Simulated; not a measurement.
# Barriers and T(E) in SiC/ZrN, part 6 of 6

Wanted: barrier heights, local density of states and T(E) for SiC/ZrN. The semiconductor is SiC zinc blende(111), undoped, with its far face capped by hydrogen, and the metal is ZrN rock salt(111), in direct contact. After relaxation the nearest pair at the metal is N–Si at 1.75 Å, along the normal. The common net has a side of 3.097 Å, which strains the semiconductor by +0.0 % and the metal by -4.8 %, against typed lattice constants near PBE's. The first steps treat the bulk crystals alone.

PBE DFT, plane waves, PAW files (the session's first sound run).

So far. Step 7 (T(E) from the semiconductor into the metal, atomic …): The semiconductor's channels close between -0.75 and +0.70 eV. In the worse lead the potential repeats within 22 meV, which the program lets pass.

## Step 9: A repeat with changed settings

This step: PBE DFT, plane waves, PAW files; ballistic transmission by layer matching between semi-infinite leads; changed: output.transmission.kmesh = [9, 9], output.transmission.leads = null.

System of this step: SiC/ZrN. The cell holds 45 atoms: 13 C, 13 Si, 9 N, 9 Zr and 1 H. Cell: a = 3.097 Å, b = 3.097 Å, c = 84.977 Å, α = 90.0°, β = 90.0°, γ = 120.0°. Regions: left electrode, 20 atoms (10 C and 10 Si); barrier, 6 atoms (3 C and 3 Si); right electrode, 18 atoms (9 N and 9 Zr). Vacuum lies along c.

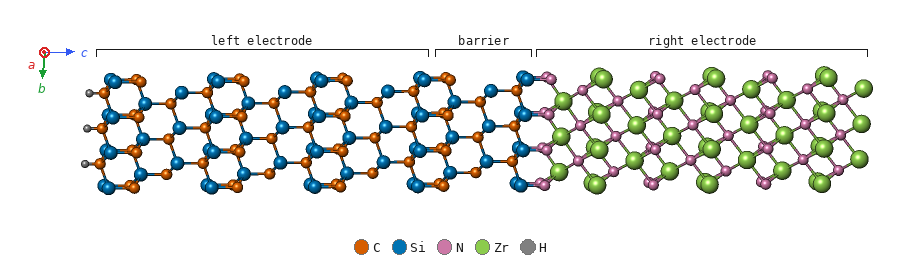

The cell of this step (carbon orange, silicon blue, nitrogen pink, zirconium green, hydrogen grey). 1×3×1 cells are drawn. Some periodic images of atoms are drawn too.

This run repeats an earlier one, its twin (the mis run, 6 atomic planes between the electrodes), with two settings changed (output.transmission.kmesh, output.transmission.leads; files written aside). It is meant to test whether the mesh across the current is converged and whether the program finds a usable lead, or takes the one named. Where the input is shown as a difference, that is against the step before, not the twin.

Input file input.yaml:

```yaml
crystal:
  lattice:
    - [3.097, 0.0, 0.0]
    - [-1.5485, 2.6820806755, 0.0]
    - [0.0, 0.0, 84.9772554298]
  atoms:
    - { symbol: C, position: [0.66666667, 0.33333333, 0.1776946069] }
    - { symbol: Si, position: [0.0, 0.0, 0.1851331778] }
    - { symbol: C, position: [0.0, 0.0, 0.2074516568] }
    - { symbol: Si, position: [0.33333333, 0.66666667, 0.2148902277] }
    - { symbol: C, position: [0.33333333, 0.66666667, 0.2372087067] }
    - { symbol: Si, position: [0.66666667, 0.33333333, 0.2446472776] }
    - { symbol: C, position: [0.66666667, 0.33333333, 0.2669657566] }
    - { symbol: Si, position: [0.0, 0.0, 0.2744043275] }
    - { symbol: C, position: [0.0, 0.0, 0.2967228065] }
    - { symbol: Si, position: [0.33333333, 0.66666667, 0.3041613774] }
    - { symbol: C, position: [0.33333333, 0.66666667, 0.3264798564] }
    - { symbol: Si, position: [0.66666667, 0.33333333, 0.3339184273] }
    - { symbol: C, position: [0.66666667, 0.33333333, 0.3562369064] }
    - { symbol: Si, position: [0.0, 0.0, 0.3636754772] }
    - { symbol: C, position: [0.0, 0.0, 0.3859939563] }
    - { symbol: Si, position: [0.33333333, 0.66666667, 0.3934325271] }
    - { symbol: C, position: [0.33333333, 0.66666667, 0.4157510062] }
    - { symbol: Si, position: [0.66666667, 0.33333333, 0.423189577] }
    - { symbol: C, position: [0.66666667, 0.33333333, 0.4455020334] }
    - { symbol: Si, position: [0.0, 0.0, 0.4529427314] }
    - { symbol: C, position: [0.0, 0.0, 0.4752586144] }
    - { symbol: Si, position: [0.33333333, 0.66666667, 0.4826964006] }
    - { symbol: C, position: [0.33333333, 0.66666667, 0.5050131246] }
    - { symbol: Si, position: [0.66666667, 0.33333333, 0.5124542416] }
    - { symbol: C, position: [0.66666667, 0.33333333, 0.5347889162] }
    - { symbol: Si, position: [0.0, 0.0, 0.5421230024] }
    - { symbol: "N", position: [0.0, 0.0, 0.5627518991] }
    - { symbol: Zr, position: [0.33333333, 0.66666667, 0.5771223087] }
    - { symbol: "N", position: [0.66666667, 0.33333333, 0.5918865717] }
    - { symbol: Zr, position: [0.0, 0.0, 0.6081108025] }
    - { symbol: "N", position: [0.33333333, 0.66666667, 0.6243350333] }
    - { symbol: Zr, position: [0.66666667, 0.33333333, 0.6405592641] }
    - { symbol: "N", position: [0.0, 0.0, 0.6567834948] }
    - { symbol: Zr, position: [0.33333333, 0.66666667, 0.6730077256] }
    - { symbol: "N", position: [0.66666667, 0.33333333, 0.6892319564] }
    - { symbol: Zr, position: [0.0, 0.0, 0.7054561871] }
    - { symbol: "N", position: [0.33333333, 0.66666667, 0.7216804179] }
    - { symbol: Zr, position: [0.66666667, 0.33333333, 0.7379046487] }
    - { symbol: "N", position: [0.0, 0.0, 0.7541288795] }
    - { symbol: Zr, position: [0.33333333, 0.66666667, 0.7703531102] }
    - { symbol: "N", position: [0.66666667, 0.33333333, 0.786577341] }
    - { symbol: Zr, position: [0.0, 0.0, 0.8028015718] }
    - { symbol: "N", position: [0.33333333, 0.66666667, 0.8190258026] }
    - { symbol: Zr, position: [0.66666667, 0.33333333, 0.8352500333] }
    - { symbol: H, position: [0.66666667, 0.33333333, 0.1647499667] }
kpoints:
  mp_grid: { grid: [12, 12, 1] }
scf:
  occupations: { method: fermi_dirac, width: 0.1 }
  max_iter: 150
hamiltonian:
  xc: pbe
efield:
  axis: 3
  dipole_correction: true
output:
  transmission: { kmesh: [9, 9], e_range: [-2.5, 2.5], de: 0.05 }
  dos: { projected: true, e_range: [-6, 5], de: 0.05 }
  write_potential: true
  write_density: true
  volumetric_format: npy
```

The run is started by

```sh
$ dft run input.yaml --threads 4 --pin off --max-ram 12288MiB --backend cpu --events-out ev --progress --plain --runs-dir out
```

Numbers of over 12 decimals in the logs are rounded to 6 here.

The program printed:

```text
[...]
Crystal: 45 atoms, lattice volume = 705.855 Å³
Basis set: ecut = 420 eV, 13747 PW (Γ)
Bands: 174, of which v1, the nominal top of the filled ones, is band 129 counted from 1 (128 counted from 0)
Symmetry: 6 space group operations
[...]
k-points: 19 of 144 (time reversal used)
[...]
SCF iter   1: F=—  HF=-52687.815317 eV  |F-HF|=—  |Δ(HF+E_count)|=         —  Δρ=9.52e-3  dr2=9.15e1  ethr=1.77e-3  p=-0.110 e·Å  D=-2.82e-2 V/Å  ΔV_dip=2.40 eV  dr2_dipole=2.26e1  V_vac-E_F(+/−)=5.60/3.20 eV  ⟨swp⟩=8.7  Hψ=17502  notcnv=0  defer=217
[...]
SCF iter  18: F=-52687.339222 eV  HF=-52687.339222 eV  |F-HF|=1.04e-8  |Δ(HF+E_count)|=   1.09e-8  Δρ=1.17e-6  dr2=2.17e-8  ethr=3.88e-11  p=-0.045 e·Å  D=-1.15e-2 V/Å  ΔV_dip=0.98 eV  dr2_dipole=2.26e-9  V_vac-E_F(+/−)=4.50/3.52 eV  ⟨swp⟩=32.4  Hψ=15154  notcnv=0
[...]
SCF 1 converged in 18 iterations: F = -52687.339222 eV  dr2 = 2.17e-8
[...]
transmission: 213 of 2112 steps passed
transmission: 423 of 2112 steps passed
[...]
transmission: 2112 of 2112 steps passed
[...]
SCF converged after 18 iterations
Free energy (F): -52687.339222 eV
[...]
Internal energy: -52687.114661 eV  (E = F + TS)
E sigma→0 (E₀):  -52687.226942 eV
Entropy (-TS):   -0.224561 eV (-4.990 meV/atom)
Fermi energy:    8.012287 eV
Dipole field:    D = -0.011469 V/Å  (p = -0.044737 e·Å, saw-weighted, corrected)
Work function:   Φ+ = 4.4948 eV   Φ− = 3.5203 eV
[...]
--- Band table (eV; the first three rows and the last of 19) ---
  k-point 0: bands = [... 125 lower, 7.3769, 7.4510, 7.7719, 8.0450, 8.0450, 8.2304, 8.2907, 8.2907, ... 41 higher]
  k-point 1: bands = [... 125 lower, 7.3078, 7.4625, 7.6645, 7.9287, 8.1379, 8.2239, 8.3076, 8.4524, ... 41 higher]
  k-point 2: bands = [... 125 lower, 7.0605, 7.1090, 7.4166, 7.8232, 8.0458, 8.3638, 8.5493, 8.7649, ... 41 higher]
  k-point 18: bands = [... 125 lower, 7.9870, 8.9702, 9.0169, 9.0183, 9.1152, 9.1591, 9.1592, 9.4610, ... 41 higher]
--- Transmission ---
  basis      : 73 plane waves across, 130 finite elements along
  points     : 12, standing for a mesh of 9 x 9
[...]
channels       : 0.000000e0 a spin
[...]
slowest decay  : 0.1809 /Å at (0.0000, 0.0000)
[...]
channels       : 1.222222e0 a spin
[...]
slowest decay  : 0.4534 /Å at (0.3333, 0.3333)
  junction   : crystal 0 to crystal 1, 31.54 to 59.77 Å
    transmission   : 0.000000e0 a spin
[...]
junction   : crystal 0 to crystal 0, 31.54 to 113.98 Å
    transmission   : 0.000000e0 a spin
[...]
junction   : crystal 1 to crystal 0, 62.53 to 113.98 Å
    transmission   : 0.000000e0 a spin
[...]
junction   : crystal 1 to crystal 1, 62.53 to 144.75 Å
    transmission   : 1.100396e-29 a spin
[...]
```

It took 5.2 min on 4 threads of Arm Neoverse V1, shared host; peak memory 4.2 GiB.

This number moved little. The mean transmission between -2.50 and +2.50 eV is 0.0689 against 0.0683 in the twin: no change within 1 %.

Side by side:

| quantity | this run | sound run | difference |
| --- | --- | --- | --- |
| channels of the upper lead | 1.2222 | 1.1296 | 0.0926 |

One result that differs is the channels of the upper lead, 1.22 against 1.13.

## Step 10: Outcome

| Quantity | Value |
| --- | --- |
| valence edge of the semiconductor lead against the Fermi level, 6 planes | -0.70 eV |
| conduction edge of the semiconductor lead against the Fermi level, 6 planes | +0.70 eV |
| valence edge of the semiconductor lead against the Fermi level, 10 planes | -0.70 eV |
| conduction edge of the semiconductor lead against the Fermi level, 10 planes | +0.70 eV |
| valence edge of the semiconductor lead against the Fermi level, 14 planes | -0.75 eV |
| conduction edge of the semiconductor lead against the Fermi level, 14 planes | +0.70 eV |

What this shows: The metal's Fermi level lies in the gap of the semiconductor, 0.70 eV under the first conduction channel and 0.70 eV over the last valence one, as read in the lead, away from the contact; bands can bend on the way there. The edges are read from the typed mesh and energy grid, to 0.05 eV at best. Adding 8 atomic planes to the layer under the metal moves the conduction edge by +0.00 eV, about one grid step or less. The semiconductor is undoped and only a few nanometres thick, with its far face capped by hydrogen. A semilocal functional narrows gaps, and the two barriers add up to the gap, so their sum is too small. No spin-orbit coupling, phonons, disorder or image charges enter; the interfaces are ordered, one cell wide and lattice-matched by strain. Semilocal gaps are too small, which can bring a band edge of the barrier nearer to the Fermi level than it is.

[Logs are printed without paths, hosts, clocks, repeated set-up lines and the standing remarks that a program may print on its own settings, such as how far it seeks lower states.]

[Hosts, paths, dates, database ids (printed as entryN), source tags and the programs' standing remarks are cut or masked in the printed files.]
